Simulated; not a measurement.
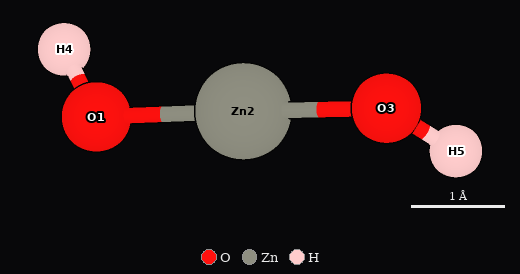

*The structure (ball-and-stick view, seen at a tilt; atoms are numbered from 1 in the order of the input). Sticks mark near contacts.*

Run report: ZnH2O2, frequency calculation

The run: frequency calculation of ZnH2O2, SMILES [OH][Zn][OH]. Method and program: RHF/def2-TZVP.

Figures and captions count atoms from 1; the log counts them from 0 in places.

The input
```yaml
crystal:
  periodic: [false, false, false]
  atoms:
    - { symbol: O, position_ang: [-0.727973, -0.212554, -1.624541] }
    - { symbol: Zn, position_ang: [0.038694, -0.156522, -0.021465] }
    - { symbol: O, position_ang: [0.824594, -0.19546, 1.57278] }
    - { symbol: H, position_ang: [-1.603124, 0.095251, -1.767507] }
    - { symbol: H, position_ang: [1.517709, 0.395587, 1.799334] }
basis:
  gaussian: { orbitals: def2-TZVP }
hamiltonian:
  xc: hf
phonons: {}
```

Command:
```bash
dft run input.yaml --threads 1 --pin off --max-ram 2560MiB --backend cpu --events-out ev --progress --plain --runs-dir out
```

Log
```
Engine: dft, aarch64-unknown-linux-gnu
Functional definition: HF
  exchange = exact_x
  correlation = 0
986 factors; integrals over basis functions are off by at most 3.0e-4 eV
mean field evaluation 1: about -52479.7780 eV, gradient 5.4e1 eV
mean field evaluation 2: about -52480.0388 eV, gradient 5.5e1 eV
mean field evaluation 4: about -52484.9594 eV, gradient 4.6e0 eV
mean field evaluation 8: about -52485.0151 eV, gradient 7.1e-1 eV
mean field evaluation 16: about -52485.0164 eV, gradient 2.2e-5 eV
mean field -52485.01635405 eV, -1928.7887753897 hartree, gradient 2.2e-5 eV, S^2 0.000000; 0 other end points of the search recorded, 0 dependent functions left out
the calculation of the forces begins
reference -52485.01635405 eV, -1928.7887753897 hartree; 24, 24 occupied and 98, 98 virtual orbitals, 986 factors
these checks for a lower state are left out or cut short: stability, starts, cluster_reference, orbital_swaps, neighbouring_geometries, increment
986 factors; integrals over basis functions are off by at most 3.0e-4 eV
mean field -52485.01617042 eV, -1928.7887686411 hartree, gradient 1.5e-6 eV, S^2 0.000000; 0 other end points of the search recorded, 0 dependent functions left out
[... from here on the field's lines of each further geometry are left out, up to the last ...]
the calculation of the forces begins
reference -52485.01634389 eV, -1928.7887750162 hartree; 24, 24 occupied and 98, 98 virtual orbitals, 986 factors
these checks for a lower state are left out or cut short: stability, starts, cluster_reference, orbital_swaps, neighbouring_geometries, increment
986 factors; integrals over basis functions are off by at most 3.0e-4 eV
mean field evaluation 192: about -52485.0163 eV, gradient 1.5e-6 eV
mean field -52485.01634325 eV, -1928.7887749926 hartree, gradient 1.5e-6 eV, S^2 0.000000; 0 other end points of the search recorded, 0 dependent functions left out
the calculation of the forces begins
reference -52485.01634325 eV, -1928.7887749926 hartree; 24, 24 occupied and 98, 98 virtual orbitals, 986 factors
Total energy: -52485.01635405 eV, -1928.7887753897 hartree
Atom 0 at    -0.727973    -0.212554    -1.624541 Å, force    -0.000116    -0.000093     0.000424 eV/Å
Atom 1 at     0.038694    -0.156522    -0.021465 Å, force    -0.000137     0.000676     0.000063 eV/Å
Atom 2 at     0.824594    -0.195460     1.572780 Å, force     0.000127     0.000036    -0.000430 eV/Å
Atom 3 at    -1.603124     0.095251    -1.767507 Å, force     0.000471    -0.000239     0.000101 eV/Å
Atom 4 at     1.517709     0.395587     1.799334 Å, force    -0.000345    -0.000380    -0.000158 eV/Å
Dipole moment:    -0.068560     0.338532     0.031482 e Å
Vibrations: 105.69 158.77 162.30 624.73 697.57 710.71 776.19 4200.09 4200.97 cm⁻¹, zero-point energy 0.721403 eV
```

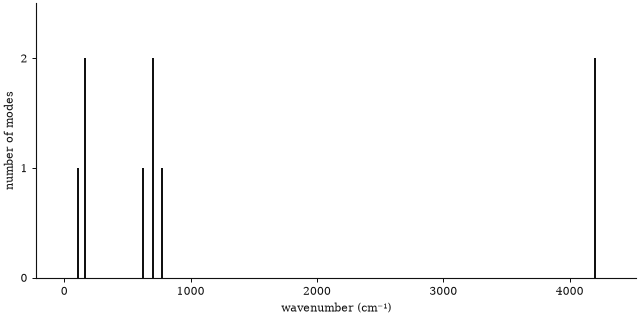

*Harmonic vibrational wavenumbers from the force constants; neighbouring modes closer than 19 cm⁻¹ are counted in one stick.*

9 modes from 106 to 4201 cm⁻¹, none imaginary.

Summary

| quantity | value |
| --- | --- |
| outcome | converged |
| total energy | −52485.0164 eV |
| mean-field energy | −52485.0164 eV |
| largest force (length of the vector) | 0.001 eV/Å |
| hardware | 1 thread of Arm Neoverse V2, 112 GiB of memory available, shared host |
| wall time | 36 s |
| peak memory | 0.22 GiB |
